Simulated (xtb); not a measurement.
## Run report: CH3GeNO (charge +1), frequency calculation (part 1 of 2)

The run: frequency calculation of CH3GeNO (Ge(NCO)H3), charge +1, multiplicity 2. Method and program: GFN2-xTB, GBSA solvent dmso (xtb 6.7.1).

The geometry was optimised with GFN2-xTB/GBSA(dmso).

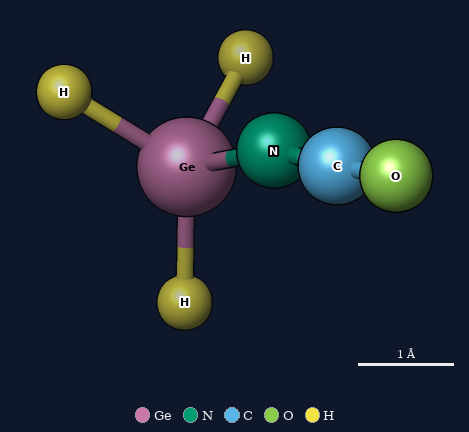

Figure 1. The input geometry (ball-and-stick view, seen at a tilt). Sticks mark near contacts.

Key numbers

- outcome: converged
- electrons treated: 21
- total energy: −12.154871 hartree
- dispersion energy: −0.002499 hartree
- solvation energy: −0.098846 hartree
- basis functions: 25
- zero-point energy: 0.030573 hartree
- wavenumbers, lowest and highest: 104 and 2382 cm⁻¹
- hardware: 1 thread of Arm Neoverse V1, 24 GiB of memory available, shared host
- peak memory: 0.073 GiB

Input (mol.xyz)
```
7
CH3GeNO
Ge     0.12849100    -0.00153700    -1.09130500
N     -0.11330400     0.00078300     0.66774300
C      0.00648100     0.00290000     1.86616100
O      0.06704400     0.00479000     3.00804500
H      1.58814000     0.00008100    -1.43542500
H     -0.84007800     1.14156900    -1.50922300
H     -0.83676400    -1.14858700    -1.50599700
```

Launch command:
```bash
xtb mol.xyz --hess -v --chrg 1 --uhf 1 --gbsa dmso --gfn 2 --parallel 1 > mol.out 2> xtb.err
```

Output
```
* xtb version 6.7.1
$$$$$$$$$$$$$$$$$$$$$$$$$$$$$$$$$$$$$$$$$$$$$$$$$$$$$$$$$$$$$$$$$$$$$$$$
 CONSTRAINTS & SCANS: DEBUG SECTION
$$$$$$$$$$$$$$$$$$$$$$$$$$$$$$$$$$$$$$$$$$$$$$$$$$$$$$$$$$$$$$$$$$$$$$$$
   ID    Z sym.   atoms
    1   32 Ge     1
    2    7 N      2
    3    6 C      3
    4    8 O      4
    5    1 H      5-7
$$$$$$$$$$$$$$$$$$$$$$$$$$$$$$$$$$$$$$$$$$$$$$$$$$$$$$$$$$$$$$$$$$$$$$$$

           -------------------------------------------------
          |                Calculation Setup                |
           -------------------------------------------------

          program call               : xtb mol.xyz --hess -v --chrg 1 --uhf 1 --gbsa dmso --gfn 2 --parallel 1
          coordinate file            : mol.xyz
          xtbhome directory          : .
          path for xtb               : [file]
          xcontrol input file        : mol.xyz
          omp threads                :                     1

           -------------------------------------------------
          |                 G F N 2 - x T B                 |
           -------------------------------------------------

      * Hamiltonian:
        H0-scaling (s, p, d)           1.850000    2.230000    2.230000
        zeta-weighting                 0.500000
      * Dispersion:
        s8                             2.700000
        a1                             0.520000
        a2                             5.000000
        s9                             5.000000
      * Repulsion:
        kExp                           1.500000    1.000000
        rExp                           1.000000
      * Coulomb:
        alpha                          2.000000
        third order                    shell-resolved
        anisotropic                    true
        a3                             3.000000
        a5                             4.000000
        cn-shift                       1.200000
        cn-exp                         4.000000
        max-rad                        5.000000

      * Solvation model:               GBSA
        Solvent                        dmso
        Parameter file                 internal GFN2-xTB/GBSA
        Dielectric constant                4.6680E+01
        Reference state                gsolv [1 M gas/solution]
        Free energy shift                  5.1617E-03 Eh       3.2390E+00 kcal/mol
        Temperature                        2.9815E+02 K
        Density                            1.1000E+00 kg/L
        Solvent mass                       7.8130E+01 g/mol
        Interaction kernel             Still
        Born radius scaling (c1)           1.6395E+00
        Born radii integrator          GBOBC
        Born offset                        2.2292E-03 a0       4.2127E-03 AA
        H-bond correction              true
        Ion screening                  false
        Surface tension                    1.0000E-05 Eh       1.5569E+01 dyn/cm
        Grid points                               230 per atom

          ...................................................
          :                      SETUP                      :
          :.................................................:
          :  # basis functions                  25          :
          :  # atomic orbitals                  24          :
          :  # shells                           12          :
          :  # electrons                        21          :
          :  max. iterations                   250          :
          :  Hamiltonian                  GFN2-xTB          :
          :  restarted?                      false          :
          :  GBSA solvation                   true          :
          :  PC potential                    false          :
          :  electronic temp.          300.0000000     K    :
          :  accuracy                    1.0000000          :
          :  -> integral cutoff          0.2500000E+02      :
          :  -> integral neglect         0.1000000E-07      :
          :  -> SCF convergence          0.1000000E-05 Eh   :
          :  -> wf. convergence          0.1000000E-03 e    :
          :  Broyden damping             0.4000000          :
          :  net charge                          1          :
          :  unpaired electrons                  1          :
          ...................................................

 iter      E             dE          RMSdq      gap      omega  full diag
   1    -11.6921808 -0.116922E+02  0.101E+01    3.93       0.0  T
   2    -11.9265277 -0.234347E+00  0.148E+01    3.55       1.0  T
   3    -12.2204824 -0.293955E+00  0.924E+00    4.88       1.0  T
   4    -12.2964704 -0.759879E-01  0.213E+00    5.87       1.0  T
   5    -12.2951646  0.130578E-02  0.188E+00    5.95       1.0  T
   6    -12.3073581 -0.121936E-01  0.584E-01    5.89       1.0  T
   7    -12.3074944 -0.136315E-03  0.525E-01    5.88       1.0  T
   8    -12.3074563  0.381772E-04  0.163E-01    5.88       1.0  T
   9    -12.3074918 -0.354886E-04  0.924E-02    5.89       1.0  T
  10    -12.3075090 -0.172496E-04  0.388E-02    5.89       1.0  T
  11    -12.3075132 -0.417766E-05  0.679E-03    5.89       5.6  T
  12    -12.3075131  0.628481E-07  0.533E-03    5.89       7.1  T
  13    -12.3075132 -0.903108E-07  0.514E-04    5.89      73.5  T
  14    -12.3075132 -0.116199E-09  0.233E-04    5.89     161.9  T

   *** convergence criteria satisfied after 14 iterations ***

         #    Occupation            Energy/Eh            Energy/eV
      -------------------------------------------------------------
         1        2.0000           -0.8132547             -22.1298
       ...           ...                  ...                  ...
         5        2.0000           -0.6496382             -17.6776
         6        2.0000           -0.6390514             -17.3895
         7        2.0000           -0.5733290             -15.6011
         8        2.0000           -0.5339934             -14.5307
         9        2.0000           -0.5304603             -14.4346
        10        1.9976           -0.4954525             -13.4819
        11        1.0024           -0.4840168             -13.1708 (HOMO)
        12                         -0.2674694              -7.2782 (LUMO)
        13                         -0.2653630              -7.2209
        14                         -0.2400120              -6.5311
        15                         -0.2158676              -5.8741
        16                         -0.1829979              -4.9796
       ...                                ...                  ...
        24                          1.2776614              34.7669
      -------------------------------------------------------------
                  HL-Gap            0.2165474 Eh            5.8926 eV
             Fermi-level           -0.4327389 Eh          -11.7754 eV

 SCC (total)                   0 d,  0 h,  0 min,  0.004 sec
 SCC setup                      ...        0 min,  0.000 sec (  4.589%)
 Dispersion                     ...        0 min,  0.000 sec (  0.909%)
 classical contributions        ...        0 min,  0.000 sec (  0.175%)
 integral evaluation            ...        0 min,  0.000 sec ( 11.687%)
 iterations                     ...        0 min,  0.002 sec ( 61.775%)
 molecular gradient             ...        0 min,  0.001 sec ( 18.933%)
 printout                       ...        0 min,  0.000 sec (  1.551%)

         :::::::::::::::::::::::::::::::::::::::::::::::::::::
         ::                     SUMMARY                     ::
         :::::::::::::::::::::::::::::::::::::::::::::::::::::
         :: total energy             -12.154871190402 Eh    ::
         :: w/o Gsasa/hb/shift       -12.140700977368 Eh    ::
         :: gradient norm              0.000029697654 Eh/a0 ::
         :: HOMO-LUMO gap              5.892555684725 eV    ::
         ::.................................................::
         :: HOMO orbital eigv.       -13.170768509553 eV    ::
         :: LUMO orbital eigv.        -7.278212824828 eV    ::
         ::.................................................::
         :: SCC energy               -12.307512381112 Eh    ::
         :: -> isotropic ES            0.131261023145 Eh    ::
         :: -> anisotropic ES         -0.008875012598 Eh    ::
         :: -> anisotropic XC          0.005845401749 Eh    ::
         :: -> dispersion             -0.002499297516 Eh    ::
         :: -> Gsolv                  -0.098846441193 Eh    ::
         ::    -> Gelec               -0.084676228159 Eh    ::
         ::    -> Gsasa               -0.010090874977 Eh    ::
         ::    -> Ghb                 -0.009241076202 Eh    ::
         ::    -> Gshift               0.005161738145 Eh    ::
         :: repulsion energy           0.152641190710 Eh    ::
         :: add. restraining           0.000000000000 Eh    ::
         :: total charge               1.000000000000 e     ::
         ::.................................................::
         :: atomisation energy         1.398639948876 Eh    ::
         :::::::::::::::::::::::::::::::::::::::::::::::::::::

           -------------------------------------------------
          |                Numerical Hessian                |
           -------------------------------------------------
step length          :   0.00500
SCC accuracy         :   0.30000
Hessian scale factor :   1.00000
frozen atoms in %    :   0.00000    0
RMS gradient         :   0.00003
estimated CPU  time      0.00 min

writing file <hessian>, containing the non-mass-weighted Hessian matrix in atomic units (Eₕ/Bohr²).

 projected vibrational frequencies (cm⁻¹)
eigval :       -0.00    -0.00    -0.00     0.00     0.00     0.00
eigval :      103.75   126.96   357.31   426.17   485.75   504.12
eigval :      518.96   546.01   604.58   696.61  1470.48  1539.14
eigval :     1638.70  2019.04  2382.27
           -------------------------------------------------
          |                Property Printout                |
           -------------------------------------------------

    * Orbital Energies and Occupations
```

Timing: the xtb run behind this (7 atoms in its input) took 0.11 s (wall time) on one thread of Arm Neoverse V1. The machine was shared, so the time is rough.
